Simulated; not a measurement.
# Bands of 1T-GeI₂ monolayer along high-symmetry lines in an electric field

1T-GeI₂ monolayer, with a = 4.208 Å in the plane. Computed with PBE (a plane-wave cutoff of 420 eV and 12 × 12 × 1 k-points). The field stands at right angles to the layer. Each panel has its zero at its own valence-band top.

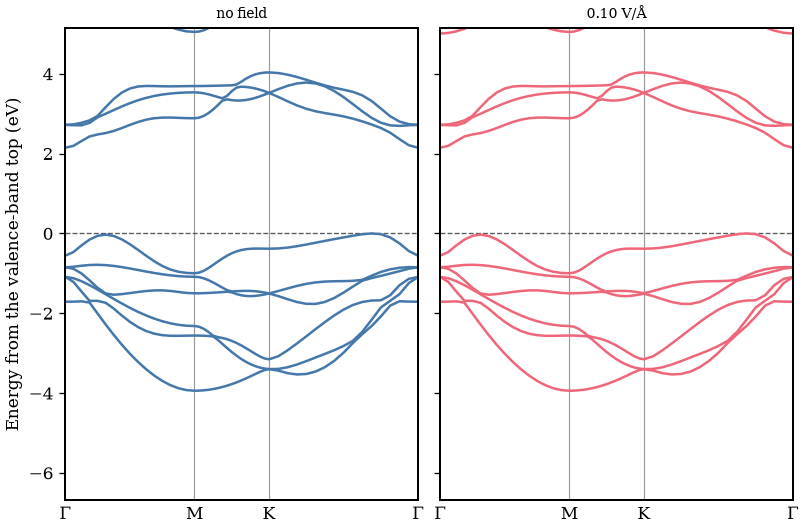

| field | gap on the path (eV) | smallest vertical gap (eV) | valence top | conduction bottom |
| --- | --- | --- | --- | --- |
| no field | 2.15 | 2.54 | between Γ and K (about 31 % of the way from Γ) | Γ |
| 0.10 V/Å | 2.15 | 2.54 | between Γ and K (about 31 % of the way from Γ) | Γ |

The gap on this path changes by less than 0.01 eV. Gaps from PBE tend to fall short of measured ones, often by a third or more. Spin–orbit coupling is left out.

What the underlying runs cost (PBE-D4, GeI2, 3 atoms, k-mesh 12×12×1, cutoff 420 eV), all on 4 threads of Intel Xeon at 2.70GHz, shared host:

| run | wall time |
| --- | --- |
| SCF, bands and DOS | 21 s |
| SCF and bands | 15 s |
